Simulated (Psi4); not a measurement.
# AlGeNH4O: molecular dynamics (part 1 of 2)

System: AlGeNH4O.
Method: BP86/6-31G*, RKS (Psi4 1.11).

The geometry comes from this level: PBE0-D4/def2-TZVP.

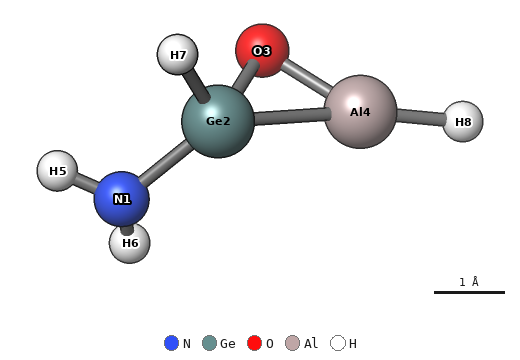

**Figure 1.** The input geometry (ball-and-stick view, seen at a tilt; atoms are numbered from 1 in the order of the input). Sticks mark near contacts.

The input (run_ase.py):
```python
import numpy as np
from ase.calculators.psi4 import Psi4
from ase import Atoms
from ase import units
from ase.md.velocitydistribution import MaxwellBoltzmannDistribution, Stationary
from ase.md.verlet import VelocityVerlet

a = Atoms(['N', 'Ge', 'O', 'Al', 'H', 'H', 'H', 'H'], positions=[
    [-1.000700, 1.330400, 0.514400],
    [0.239100, 0.000100, 0.626900],
    [1.177500, -0.346000, -0.983500],
    [0.431500, -1.856900, -0.769100],
    [-0.662600, 2.276400, 0.611900],
    [-1.682100, 1.271200, -0.226100],
    [1.237900, 0.511900, 1.685400],
    [0.351700, -3.244100, -1.515600],
])
calc = Psi4(atoms=a, method='bp86', basis='6-31G*', memory='1600MB', num_threads=1, charge=0, multiplicity=1, label='psi4-calc')
calc.psi4.set_options({'df_basis_scf': 'def2-universal-jkfit'})
a.calc = calc

MaxwellBoltzmannDistribution(a, temperature_K=600.0, rng=np.random.default_rng(734))
Stationary(a)
dyn = VelocityVerlet(a, 0.25 * units.fs)
def show():
    ep, ek = a.get_potential_energy(), a.get_kinetic_energy()
    print(f'step {dyn.nsteps:3d}  Epot {ep:14.6f}  Ekin {ek:9.6f}  Etot {ep + ek:14.6f} eV  T {a.get_temperature():7.1f} K')
dyn.attach(show)
dyn.run(25)
```

Run as:
```bash
python run_ase.py
```

What the program printed:
```
gradient() will perform analytic gradient computation.

   => Loading Basis Set <=

    Name: 6-31G*
    Role: ORBITAL
    Keyword: BASIS

         ---------------------------------------------------------
                                   SCF
                              RKS Reference
                        1 Threads,   1525 MiB Core
         ---------------------------------------------------------

  ==> Geometry <==

    Molecular point group: c1
    Full point group: C1

    Geometry (in Angstrom), charge = 0, multiplicity = 1:

       Center              X                  Y                   Z               Mass
    ------------   -----------------  -----------------  -----------------  -----------------
         N           -1.229658266324     1.637582595595     0.403741383455    14.003074004430
         GE          -0.039468735343     0.249381638335     0.499822576641    73.921177761000
         O            1.012406629601    -0.056363910840    -1.084362363472    15.994914619570
         AL           0.208499955093    -1.570256631549    -0.932042910457    26.981538530000
         H           -0.813646942517     2.611179143390     0.346924564920     1.007825032230
         H           -1.960106754899     1.482419198165    -0.252265916645     1.007825032230
         H            1.029949637974     0.789263567905     1.487233993002     1.007825032230
         H            0.074430890483    -2.993941715401    -1.689906318286     1.007825032230

  Running in c1 symmetry.

  Rotational constants: A =      0.32854  B =      0.07905  C =      0.07807 [cm^-1]
  Rotational constants: A =   9849.46771  B =   2369.95734  C =   2340.62769 [MHz]
  Nuclear repulsion =  337.961256269464968

  Charge       = 0
  Multiplicity = 1
  Electrons    = 64
  Nalpha       = 32
  Nbeta        = 32

  ==> Algorithm <==

  SCF Algorithm Type is DF.
  DIIS enabled.
  MOM disabled.
  Fractional occupation disabled.
  Guess Type is SAD.
  Energy threshold   = 1.00e-08
  Density threshold  = 1.00e-08
  Integral threshold = 1.00e-12

  ==> Primary Basis <==

  Basis Set: 6-31G*
    Blend: 6-31G*
    Number of shells: 40
    Number of basis functions: 92
    Number of Cartesian functions: 92
    Spherical Harmonics?: false
    Max angular momentum: 2

  ==> DFT Potential <==

   => LibXC <=

    Version 7.1.2

   => Composite Functional: BP86 <=

    BP86 GGA Exchange-Correlation Functional

    Deriv               =              1
    GGA                 =           TRUE
    Meta                =          FALSE

    Exchange Hybrid     =          FALSE
    MP2 Hybrid          =          FALSE

   => Exchange Functionals <=

    1.0000     XC_GGA_X_B88

   => Correlation Functionals <=

    1.0000     XC_GGA_C_P86

   => LibXC Density Thresholds  <==

    XC_GGA_C_P86:  1.00E-15
    XC_GGA_X_B88:  1.00E-15

   => Molecular Quadrature <=

    Radial Scheme          =       TREUTLER
    Pruning Scheme         =           NONE
    Nuclear Scheme         =       TREUTLER

    Blocking Scheme        =         OCTREE
    BS radius alpha        =              1
    Pruning alpha          =              1
    Radial Points          =             75
    Spherical Points       =            302
    Total Points           =         173524
    Total Blocks           =           1360
    Max Points             =            256
    Max Functions          =             90
    Weights Tolerance      =       1.00E-15

   => Loading Basis Set <=

    Name: DEF2-UNIVERSAL-JKFIT
    Role: JKFIT
    Keyword: DF_BASIS_SCF

  ==> Integral Setup <==

  DFHelper Memory: AOs need 0.058 GiB; user supplied 0.780 GiB.
  SCF_SUBTYPE=INCORE selected. In-core MEM_DF algorithm will be used.
  Using in-core AOs.

  ==> MemDFJK: Density-Fitted J/K Matrices <==

    J tasked:                   Yes
    K tasked:                    No
    wK tasked:                   No
    Memory [MiB]:               798
    Algorithm:                 Core
    Schwarz Cutoff:           1E-12
    Mask sparsity (%):       1.6777
    Fitting Condition:        1E-10

   => Auxiliary Basis Set <=

  Basis Set: DEF2-UNIVERSAL-JKFIT
    Blend: DEF2-UNIVERSAL-JKFIT
    Number of shells: 172
    Number of basis functions: 792
    Number of Cartesian functions: 792
    Spherical Harmonics?: false
    Max angular momentum: 5

  Cached 100.0% of DFT collocation blocks in 0.338 [GiB].

  Minimum eigenvalue in the overlap matrix is 6.0797898743E-04.
  Reciprocal condition number of the overlap matrix is 8.6354141489E-05.
    Using symmetric orthogonalization.

  ==> Pre-Iterations <==

  SCF Guess: Superposition of Atomic Densities via on-the-fly atomic UHF (no occupation information).

   -------------------------
    Irrep   Nso     Nmo
   -------------------------
     A         92      92
   -------------------------
    Total      92      92
   -------------------------

  ==> Iterations <==

                           Total Energy        Delta E     RMS |[F,P]|

   @DF-RKS iter SAD: -2448.41550210815694   -2.44842e+03   0.00000e+00
   @DF-RKS iter   1: -2449.78117554817254   -1.36567e+00   3.44509e-02 DIIS/ADIIS
   @DF-RKS iter   2: -2407.72238347447683    4.20588e+01   1.37276e-01 ADIIS
   @DF-RKS iter   3: -2448.26694613214386   -4.05446e+01   4.15545e-02 DIIS/ADIIS
   @DF-RKS iter   4: -2451.22987402343142   -2.96293e+00   1.40667e-02 DIIS/ADIIS
   @DF-RKS iter   5: -2451.58251381229366   -3.52640e-01   8.39933e-03 DIIS/ADIIS
   @DF-RKS iter   6: -2451.78161443181398   -1.99101e-01   3.15972e-03 DIIS/ADIIS
   @DF-RKS iter   7: -2451.82019838584347   -3.85840e-02   1.57371e-03 DIIS/ADIIS
   @DF-RKS iter   8: -2451.82862003506125   -8.42165e-03   3.47195e-04 DIIS/ADIIS
   @DF-RKS iter   9: -2451.82957815190366   -9.58117e-04   9.64628e-05 DIIS
   @DF-RKS iter  10: -2451.82962793841079   -4.97865e-05   1.69905e-05 DIIS
   @DF-RKS iter  11: -2451.82962981554101   -1.87713e-06   2.42116e-06 DIIS
   @DF-RKS iter  12: -2451.82962976061890    5.49221e-08   7.27227e-07 DIIS
   @DF-RKS iter  13: -2451.82962980846696   -4.78481e-08   2.17514e-07 DIIS
   @DF-RKS iter  14: -2451.82962976326280    4.52042e-08   3.37980e-08 DIIS
   @DF-RKS iter  15: -2451.82962976326689   -4.09273e-12   7.91357e-09 DIIS
  Energy and wave function converged.

  ==> Post-Iterations <==

   Electrons on quadrature grid:
      Ntotal   =   64.0000312092 ; deviation = 3.121e-05

    Orbital Energies [Eh]
    ---------------------

    Doubly Occupied:

       1A   -397.190612     2A    -55.459999     3A    -49.208894
       4A    -43.825675     5A    -43.824395     6A    -43.824146
       7A    -18.765612     8A    -14.013551     9A     -5.987579
      10A     -4.204856    11A     -4.201619    12A     -4.200491
      13A     -3.963192    14A     -2.569874    15A     -2.565546
      16A     -2.562218    17A     -1.093872    18A     -1.092178
      19A     -1.089932    20A     -1.088388    21A     -1.087181
      22A     -0.827173    23A     -0.760684    24A     -0.472752
      25A     -0.438804    26A     -0.368230    27A     -0.337836
      28A     -0.309810    29A     -0.291425    30A     -0.250073
      31A     -0.218788    32A     -0.198493

    Virtual:

      33A     -0.077061    34A     -0.071926    35A     -0.026525
      36A      0.017469    37A      0.032815    38A      0.082510
      39A      0.091564    40A      0.099363    41A      0.122829
      42A      0.143444    43A      0.152241    44A      0.179628
      45A      0.215105    46A      0.226215    47A      0.234278
      48A      0.251105    49A      0.313614    50A      0.383699
      51A      0.435735    52A      0.449906    53A      0.475259
      54A      0.524828    55A      0.552416    56A      0.609755
      57A      0.625270    58A      0.721096    59A      0.765955
      60A      0.771724    61A      0.813988    62A      0.849518
      63A      0.886800    64A      0.928172    65A      0.990072
      66A      1.002611    67A      1.048466    68A      1.068017
      69A      1.127595    70A      1.190142    71A      1.207957
      72A      1.436876    73A      1.679023    74A      1.703931
      75A      1.858910    76A      1.887481    77A      1.897535
      78A      2.000003    79A      2.036895    80A      2.103951
      81A      2.220688    82A      2.316581    83A      2.390420
      84A      3.234518    85A      3.300071    86A      3.360343
      87A      3.395787    88A      3.437571    89A      3.593750
      90A      3.712224    91A      3.896388    92A     86.280902

    Final Occupation by Irrep:
              A
    DOCC [    32 ]
    NA   [    32 ]
    NB   [    32 ]

  @DF-RKS Final Energy: -2451.82962976326689

   => Energetics <=

    Nuclear Repulsion Energy =            337.9612562694649682
    One-Electron Energy =               -4085.9874836817380128
    Two-Electron Energy =                1411.1151694925040374
    DFT Exchange-Correlation Energy =    -114.9185718434983414
    Empirical Dispersion Energy =           0.0000000000000000
    VV10 Nonlocal Energy =                  0.0000000000000000
    Total Energy =                      -2451.8296297632668939

Computation Completed

Properties will be evaluated at   0.000000,   0.000000,   0.000000 [a0]

Properties computed using the SCF density matrix

 Multipole Moments:

 ------------------------------------------------------------------------------------
     Multipole            Electronic (a.u.)      Nuclear  (a.u.)        Total (a.u.)
 ------------------------------------------------------------------------------------

 L = 1.  Multiply by 2.5417464519 to convert [e a0] to [Debye]
 Dipole X            :          0.8745287           -1.3799311           -0.5054024
 Dipole Y            :         -1.2001055            0.8843225           -0.3157830
 Dipole Z            :          3.7400816           -3.9286618           -0.1885802
 Magnitude           :                                                    0.6250704

 ------------------------------------------------------------------------------------

	total time  =         21 seconds =       0.35 minutes

         ------------------------------------------------------------
                                   SCF GRAD
         ------------------------------------------------------------

  ==> Geometry <==

    Molecular point group: c1
    Full point group: C1

    Geometry (in Angstrom), charge = 0, multiplicity = 1:

       Center              X                  Y                   Z               Mass
    ------------   -----------------  -----------------  -----------------  -----------------
         N           -1.229658266324     1.637582595595     0.403741383455    14.003074004430
         GE          -0.039468735343     0.249381638335     0.499822576641    73.921177761000
         O            1.012406629601    -0.056363910840    -1.084362363472    15.994914619570
         AL           0.208499955093    -1.570256631549    -0.932042910457    26.981538530000
         H           -0.813646942517     2.611179143390     0.346924564920     1.007825032230
         H           -1.960106754899     1.482419198165    -0.252265916645     1.007825032230
         H            1.029949637974     0.789263567905     1.487233993002     1.007825032230
         H            0.074430890483    -2.993941715401    -1.689906318286     1.007825032230

  Nuclear repulsion =  337.961256269464968

  ==> Basis Set <==

  Basis Set: 6-31G*
    Blend: 6-31G*
    Number of shells: 40
    Number of basis functions: 92
    Number of Cartesian functions: 92
    Spherical Harmonics?: false
    Max angular momentum: 2

  ==> DFJKGrad: Density-Fitted SCF Gradients <==

    Gradient:                    1
    J tasked:                  Yes
    K tasked:                   No
    wK tasked:                  No
    Integrals threads:           1
    Memory [MiB]:             1144
    Schwarz Cutoff:          1E-12
    Fitting Condition:       1E-10

   => Auxiliary Basis Set <=

  Basis Set: DEF2-UNIVERSAL-JKFIT
    Blend: DEF2-UNIVERSAL-JKFIT
    Number of shells: 172
    Number of basis functions: 792
    Number of Cartesian functions: 792
    Spherical Harmonics?: false
    Max angular momentum: 5

  ==> DFT Potential <==

   => LibXC <=

    Version 7.1.2

   => Composite Functional: BP86 <=

    BP86 GGA Exchange-Correlation Functional

    Deriv               =              1
    GGA                 =           TRUE
    Meta                =          FALSE

    Exchange Hybrid     =          FALSE
    MP2 Hybrid          =          FALSE

   => Exchange Functionals <=

    1.0000     XC_GGA_X_B88

   => Correlation Functionals <=

    1.0000     XC_GGA_C_P86

   => LibXC Density Thresholds  <==

    XC_GGA_C_P86:  1.00E-15
    XC_GGA_X_B88:  1.00E-15

   => Molecular Quadrature <=

    Radial Scheme          =       TREUTLER
    Pruning Scheme         =           NONE
    Nuclear Scheme         =       TREUTLER

    Blocking Scheme        =         OCTREE
    BS radius alpha        =              1
    Pruning alpha          =              1
    Radial Points          =             75
    Spherical Points       =            302
    Total Points           =         173524
    Total Blocks           =           1360
    Max Points             =            256
    Max Functions          =             90
    Weights Tolerance      =       1.00E-15

  -Total Gradient:
     Atom            X                  Y                   Z
    ------   -----------------  -----------------  -----------------
       1       -0.022093473907    -0.025981386934    -0.017624803588
       2       -0.004750177003    -0.005506840090    -0.012084620698
       3       -0.005252849249     0.001037473174     0.011315339205
       4        0.002560109325     0.012848428243     0.005896943116
       5        0.011901381298     0.024974333341     0.001298802257
       6        0.019366768241    -0.002830402001     0.018381301751
       7       -0.000441302458     0.000444458429    -0.004814810769
       8       -0.001057173404    -0.005090614851    -0.002324465215

	total time  =         10 seconds =       0.17 minutes
```

Cost: the Psi4 run behind this (8 atoms in its input) took 14 min (wall time) on one thread of Intel Xeon at 2.5 GHz (Skylake/Cascade Lake). The host was shared, so the time is rough.
